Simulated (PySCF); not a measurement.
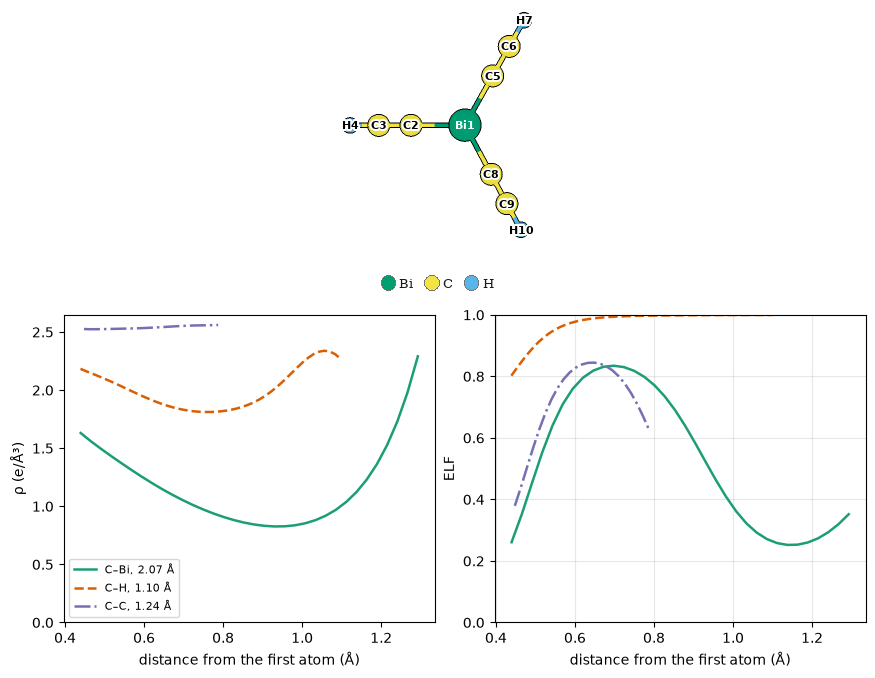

Figure 1: C6H3Bi (charge +2). Electron density and electron localisation function along straight lines between neighbouring atoms. The curves leave out the atomic cores. The structure is drawn too.

Core potentials replace the inner electrons of Bi.

Level of theory: PySCF 2.14.0, RKS BP86, Bi def2-SVP with ECP60, C def2-SVP, H def2-SVP; non-relativistic Hamiltonian with scalar-relativistic core potentials where named; density fitting.

| atom | x (Å) | y (Å) | z (Å) |
| --- | --- | --- | --- |
| Bi | 0.0000 | 0.0000 | -0.7903 |
| C | 2.0684 | 0.0000 | -0.7872 |
| C | 3.3037 | 0.0001 | -0.7889 |
| H | 4.4013 | 0.0001 | -0.7893 |
| C | -1.0342 | 1.7913 | -0.7872 |
| C | -1.6519 | 2.8610 | -0.7889 |
| H | -2.2007 | 3.8116 | -0.7893 |
| C | -1.0342 | -1.7913 | -0.7872 |
| C | -1.6518 | -2.8611 | -0.7889 |
| H | -2.2006 | -3.8117 | -0.7893 |

Question: Compare the contacts.

Answer: C–Bi (2.07 Å): ρ is about 0.88 e/Å³ halfway; the ELF peaks at about 0.85 in the valence shell of C, 0.7 Å from its nucleus, and drops to about 0.25 between the two atoms.
C–H (1.10 Å): ρ is about 2 e/Å³ halfway; the ELF climbs to about 1 towards the hydrogen, as it does in any bond to H; a covalent bond by its length.
C–C (1.24 Å): the density is about 2.5 e/Å³ at the midpoint; the ELF peaks at about 0.85 between the atoms (a multiple bond).

Run time: the PySCF run behind this (10 atoms in its input) took 21 s of wall time on 2 threads of Arm Neoverse V1. The host was shared, so the time is rough.
